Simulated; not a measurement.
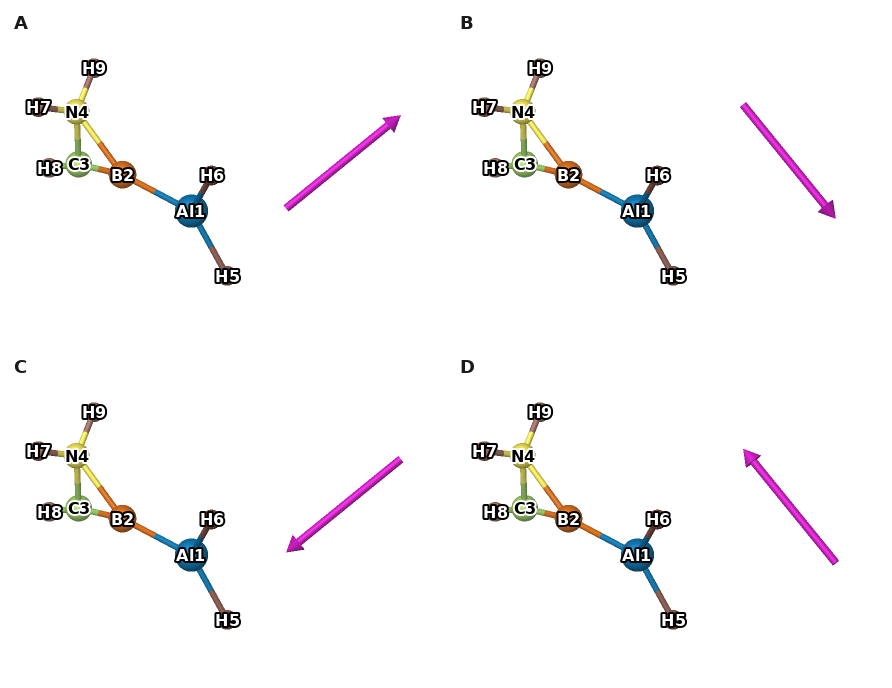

The same molecule four times, each with an arrow. The computed structure is the end point of a PBE-D4/def2-SVP optimisation. No frequency run is at hand to confirm it as a minimum. Properties computed with RKS PBE-D4/def2-SVP.

### Which arrow points along the dipole moment, from the negative to the positive end?

D. The dipole moment is 3.98 D; it points from the side of H5 to the side of H7, H9 (the outermost atoms at the two ends).

Run time: a run of the calculation behind this (9 atoms in its input) took 52 s on 2 threads of Intel Xeon Platinum 8259CL. The host was shared, so the time is rough. The program was a development build.
